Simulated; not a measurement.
## Nudged elastic band, with input and output: C2H7BS (part 2 of 2)

C2H7BS; UHF/def2-SVP. It belongs to a series of runs on one base structure; here: band between the two ends.

Geometry of the input (Å):
```
B  -0.2430  -0.2393  -0.0382
C  1.3344  -0.1834  0.1025
S  -1.1266  -1.8005  -0.3254
H  -0.1059  -2.6611  -0.2982
C  -1.1190  1.0782  0.0326
H  1.7809  -1.0970  0.4992
H  1.7547  -0.0271  -0.8991
H  1.6608  0.6606  0.7151
H  -2.1686  0.9454  -0.2316
H  -0.6926  1.8533  -0.6114
H  -1.0751  1.4710  1.0547
```

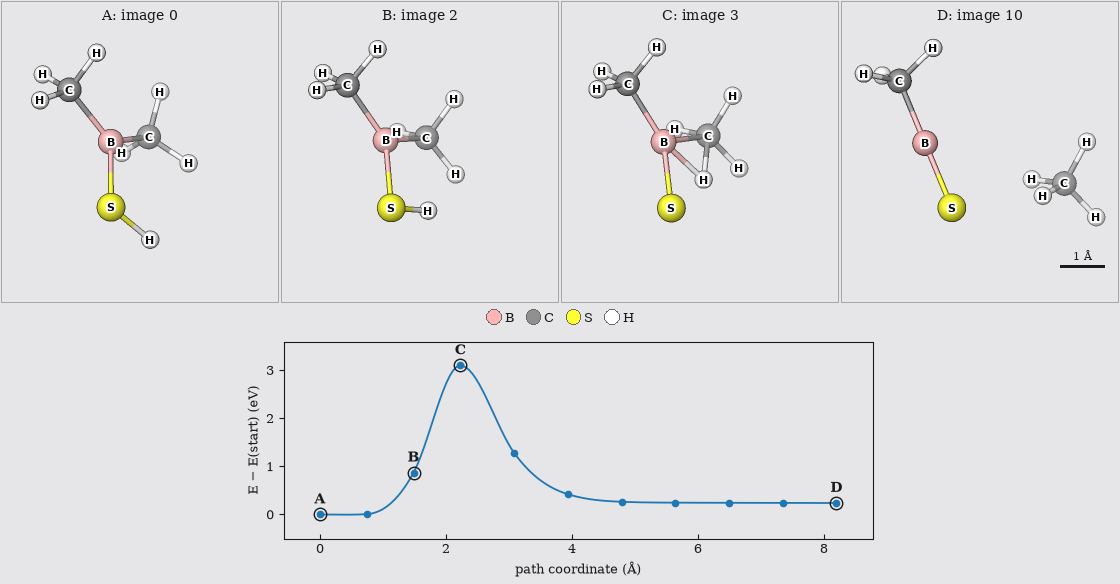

*Images of the last band (counted from 0; ball-and-stick, seen at a tilt) above the energy along the path; the line is a cubic interpolation that uses the forces.*

The highest image is number 3, 3.098 eV above the start and 2.860 eV above the end (the climbing image); the end lies 0.238 eV above the start. The path is 8.20 Å long. The band converged in 25 iterations.

```
Total energy: -13653.69031504 eV, -501.7638642740 hartree
Atom 0 at    -0.522231    -0.428270    -0.097688 Å, force     0.004189     0.011182     0.004318 eV/Å
Atom 1 at     1.266273    -0.401906     0.085174 Å, force    -0.022690    -0.008872    -0.003216 eV/Å
Atom 2 at    -1.186377    -2.021837    -0.268632 Å, force    -0.013023    -0.007271    -0.002451 eV/Å
Atom 3 at     0.399357    -1.444299    -0.034841 Å, force     0.023440     0.000213     0.000500 eV/Å
Atom 4 at    -1.101147     1.035505    -0.030735 Å, force     0.001115     0.004174     0.004693 eV/Å
Atom 5 at     1.933216    -1.270774     0.120545 Å, force     0.004098    -0.000552    -0.001049 eV/Å
Atom 6 at     1.556060     0.197380    -0.775964 Å, force     0.005706     0.003664    -0.000548 eV/Å
Atom 7 at     1.387928     0.146181     1.017240 Å, force     0.000773    -0.000002     0.003678 eV/Å
Atom 8 at    -2.171024     1.023979    -0.236852 Å, force    -0.002684     0.000108     0.000124 eV/Å
Atom 9 at    -0.612800     1.703962    -0.744483 Å, force    -0.000894    -0.003785    -0.002608 eV/Å
Atom 10 at    -0.949156     1.460177     0.966233 Å, force    -0.000030     0.001142    -0.003441 eV/Å
Dipole moment:     0.654040     0.533395     0.109366 e Å
this run last wrote the band of iteration 25 to [file]
```

The last band as extended XYZ (Å, eV, eV/Å)
```
11
Properties=species:S:1:pos:R:3:forces:R:3 image=0 energy=-13656.78877
B    -0.2430   -0.2393   -0.0382    0.0022   0.0020  -0.0015
C     1.3344   -0.1834    0.1025    0.0099  -0.0060  -0.0053
S    -1.1266   -1.8005   -0.3254    0.0030  -0.0028   0.0034
H    -0.1059   -2.6611   -0.2982   -0.0034   0.0016  -0.0007
C    -1.1190    1.0782    0.0326    0.0024  -0.0011   0.0006
H     1.7809   -1.0970    0.4992   -0.0035   0.0135  -0.0067
H     1.7547   -0.0271   -0.8991   -0.0078   0.0024   0.0182
H     1.6608    0.6606    0.7151   -0.0023  -0.0106  -0.0052
H    -2.1686    0.9454   -0.2316    0.0014   0.0003  -0.0006
H    -0.6926    1.8533   -0.6114   -0.0008   0.0000  -0.0002
H    -1.0751    1.4710    1.0547   -0.0010   0.0008  -0.0019
11
Properties=species:S:1:pos:R:3:forces:R:3 image=1 energy=-13656.78196
B    -0.2570   -0.2539   -0.0350    0.0260   0.0222  -0.0285
C     1.3213   -0.1978    0.0879    0.0143   0.0196   0.0142
S    -1.1347   -1.8309   -0.1976   -0.0097   0.0110   0.0009
H    -0.0806   -2.6467   -0.1514   -0.0569  -0.1053  -0.0075
C    -1.1104    1.0808   -0.0236    0.0057  -0.0003   0.0035
H     1.8152   -1.1689    0.1322    0.0050   0.0128   0.0063
H     1.7273    0.3488   -0.7695    0.0174   0.0182   0.0022
H     1.6044    0.3713    0.9785    0.0238   0.0216  -0.0023
H    -2.1760    0.9497   -0.2141    0.0025  -0.0187   0.0027
H    -0.7115    1.7846   -0.7605   -0.0153   0.0056   0.0037
H    -0.9979    1.5633    0.9532   -0.0129   0.0132   0.0049
11
Properties=species:S:1:pos:R:3:forces:R:3 image=2 energy=-13655.91922
B    -0.3757   -0.3027   -0.0641    0.5334   0.4188   0.0793
C     1.2310   -0.2957    0.0765   -0.1242   0.3927  -0.0011
S    -1.0915   -1.9472   -0.2146    0.3872   0.2340   0.0668
H     0.2259   -2.0823   -0.0710   -0.5397  -2.1870  -0.1577
C    -1.1146    1.0763   -0.0321   -0.0737   0.1088  -0.0086
H     1.7956   -1.2411    0.1058   -0.4407   0.1603  -0.0259
H     1.6200    0.2620   -0.7762    0.2459   0.2995   0.0691
H     1.4755    0.2345    0.9967    0.2603   0.3129  -0.0094
H    -2.1841    1.0434   -0.2271   -0.0723   0.0104  -0.0104
H    -0.6336    1.7424   -0.7530   -0.0965   0.1386   0.0074
H    -0.9484    1.5106    0.9591   -0.0797   0.1110  -0.0096
11
Properties=species:S:1:pos:R:3:forces:R:3 image=3 energy=-13653.69031
B    -0.5222   -0.4283   -0.0977    0.0042   0.0112   0.0043
C     1.2663   -0.4019    0.0852   -0.0227  -0.0089  -0.0032
S    -1.1864   -2.0218   -0.2686   -0.0130  -0.0073  -0.0025
H     0.3994   -1.4443   -0.0348    0.0234   0.0002   0.0005
C    -1.1011    1.0355   -0.0307    0.0011   0.0042   0.0047
H     1.9332   -1.2708    0.1205    0.0041  -0.0006  -0.0010
H     1.5561    0.1974   -0.7760    0.0057   0.0037  -0.0005
H     1.3879    0.1462    1.0172    0.0008   0.0000   0.0037
H    -2.1710    1.0240   -0.2369   -0.0027   0.0001   0.0001
H    -0.6128    1.7040   -0.7445   -0.0009  -0.0038  -0.0026
H    -0.9492    1.4602    0.9662    0.0000   0.0011  -0.0034
11
Properties=species:S:1:pos:R:3:forces:R:3 image=4 energy=-13655.50606
B    -1.0462   -0.5071   -0.1683   -1.1990  -0.1802  -0.1432
C     1.4809   -0.4955    0.1180    0.4852  -0.2283   0.0502
S    -1.4408   -2.0750   -0.3287   -0.6047  -0.1020  -0.1055
H     0.6538   -1.1937    0.0128    0.5637   0.5661   0.1087
C    -1.1632    1.0281   -0.0422   -0.1249  -0.0072  -0.0027
H     2.2983   -1.1972    0.1776    0.8188   0.1476   0.0936
H     1.5859    0.1518   -0.7523    0.0540  -0.1211   0.0198
H     1.4071    0.0998    1.0275    0.0648  -0.1144  -0.0076
H    -2.2257    1.1682   -0.2452   -0.1226   0.3482   0.0214
H    -0.5944    1.6187   -0.7608    0.0433  -0.1923  -0.0344
H    -0.9557    1.4018    0.9617    0.0214  -0.1165  -0.0004
11
Properties=species:S:1:pos:R:3:forces:R:3 image=5 energy=-13656.36710
B    -1.4813   -0.5039   -0.2341   -0.2250  -0.0022  -0.0249
C     1.6950   -0.5246    0.1611    0.1103  -0.0138   0.0148
S    -1.7454   -2.0822   -0.4078   -0.1472  -0.0024  -0.0272
H     0.8824   -1.2338    0.0493    0.1161  -0.0187   0.0172
C    -1.3244    1.0229   -0.0698   -0.0757  -0.0049  -0.0091
H     2.6230   -1.0835    0.2482    0.1622   0.0576   0.0238
H     1.7362    0.1254   -0.7132    0.0693  -0.0113   0.0106
H     1.5385    0.0758    1.0575    0.0700  -0.0081   0.0051
H    -2.3051    1.4670   -0.2435   -0.0430   0.1457   0.0115
H    -0.6203    1.4497   -0.7854   -0.0196  -0.0869  -0.0125
H    -0.9986    1.2873    0.9377   -0.0173  -0.0550  -0.0094
11
Properties=species:S:1:pos:R:3:forces:R:3 image=6 energy=-13656.52500
B    -1.8187   -0.4237   -0.2572   -0.0220   0.0011  -0.0012
C     1.9353   -0.5978    0.1727    0.0189  -0.0019   0.0051
S    -2.1643   -1.9828   -0.4459   -0.0243   0.0060  -0.0031
H     1.1598   -1.3579    0.0937    0.0197  -0.0071   0.0009
C    -1.4867    1.0723   -0.0742   -0.0117   0.0015  -0.0023
H     2.9068   -1.0809    0.2671    0.0203   0.0024   0.0012
H     1.9281    0.0261   -0.7213    0.0135  -0.0029   0.0019
H     1.7540    0.0217    1.0513    0.0110  -0.0021  -0.0001
H    -2.3849    1.6783   -0.2042   -0.0075   0.0111   0.0008
H    -0.7432    1.3908   -0.8069   -0.0096  -0.0050  -0.0018
H    -1.0863    1.2539    0.9249   -0.0082  -0.0030  -0.0015
11
Properties=species:S:1:pos:R:3:forces:R:3 image=7 energy=-13656.54341
B    -2.0408   -0.3106   -0.2459   -0.0006  -0.0001   0.0014
C     2.1879   -0.7303    0.1590    0.0032  -0.0006   0.0001
S    -2.3993   -1.8665   -0.4351   -0.0019   0.0007  -0.0002
H     1.3721   -1.4520    0.1369    0.0017  -0.0007  -0.0010
C    -1.6917    1.1814   -0.0625   -0.0015   0.0008  -0.0004
H     3.1372   -1.2575    0.2490    0.0012  -0.0012   0.0006
H     2.1849   -0.1483   -0.7627    0.0022   0.0003   0.0005
H     2.0639   -0.0629    1.0120    0.0008  -0.0009  -0.0002
H    -2.5783    1.8018   -0.2056   -0.0018   0.0003  -0.0003
H    -0.9339    1.4859   -0.7867   -0.0017   0.0003  -0.0002
H    -1.3019    1.3591    0.9415   -0.0016   0.0010  -0.0004
11
Properties=species:S:1:pos:R:3:forces:R:3 image=8 energy=-13656.54638
B    -2.1085   -0.2025   -0.1819    0.0004   0.0000   0.0002
C     2.3730   -0.8828    0.1133    0.0007  -0.0006  -0.0002
S    -2.3197   -1.7896   -0.3286    0.0000   0.0003   0.0003
H     1.4608   -1.4750    0.0499    0.0004   0.0001  -0.0005
C    -1.8998    1.3201   -0.0403   -0.0007   0.0004   0.0000
H     3.2263   -1.5440    0.2620    0.0003  -0.0007   0.0001
H     2.5082   -0.3210   -0.8110    0.0012  -0.0001   0.0001
H     2.3022   -0.1907    0.9526    0.0006  -0.0005   0.0001
H    -2.8212    1.8557   -0.2760   -0.0011   0.0000  -0.0003
H    -1.1167    1.6604   -0.7204   -0.0008   0.0006   0.0001
H    -1.6046    1.5697    0.9805   -0.0010   0.0007  -0.0001
11
Properties=species:S:1:pos:R:3:forces:R:3 image=9 energy=-13656.54860
B    -2.1520   -0.0939   -0.1474   -0.0001   0.0002   0.0001
C     2.5543   -1.0255    0.0957    0.0006  -0.0004  -0.0001
S    -2.1825   -1.6975   -0.2612    0.0005   0.0003   0.0002
H     1.5574   -1.4587    0.0224    0.0003   0.0001  -0.0001
C    -2.1174    1.4452   -0.0379   -0.0007   0.0003   0.0000
H     3.2854   -1.8189    0.2492    0.0002  -0.0007   0.0000
H     2.7885   -0.4913   -0.8251    0.0009  -0.0003   0.0001
H     2.5908   -0.3330    0.9368    0.0008  -0.0004   0.0001
H    -3.0927    1.8677   -0.2861   -0.0008   0.0000  -0.0002
H    -1.3756    1.8578   -0.7241   -0.0007   0.0005   0.0000
H    -1.8563    1.7481    0.9778   -0.0009   0.0005   0.0000
11
Properties=species:S:1:pos:R:3:forces:R:3 image=10 energy=-13656.55034
B    -2.1989    0.0191   -0.1288   -0.0005  -0.0047   0.0000
C     2.7405   -1.1583    0.0978   -0.0039  -0.0102   0.0035
S    -2.0501   -1.5803   -0.2086    0.0001   0.0129   0.0008
H     1.6865   -1.4295    0.0380    0.0181   0.0057   0.0008
C    -2.3388    1.5544   -0.0521   -0.0033  -0.0022  -0.0008
H     3.3437   -2.0614    0.1944   -0.0100   0.0148  -0.0011
H     3.0315   -0.6238   -0.8066   -0.0014  -0.0038   0.0025
H     2.9045   -0.5190    0.9656   -0.0015  -0.0074  -0.0059
H    -3.3658    1.8550   -0.2685    0.0066  -0.0019   0.0010
H    -1.6772    2.0329   -0.7767   -0.0027  -0.0015   0.0011
H    -2.0759    1.9110    0.9456   -0.0014  -0.0018  -0.0021
```

Key numbers

| quantity | value |
| --- | --- |
| outcome | converged |
| highest image above the start | 3.099 eV |
| highest image above the end | 2.860 eV |
| hardware | 2 threads of Arm Neoverse V1, 24 GiB of memory available, shared host |
| wall time | 4.3 min (CPU time 8.2 min) |
| peak memory | 0.22 GiB |

Remarks

Whether the highest image is a saddle point, and of what order, was not checked.
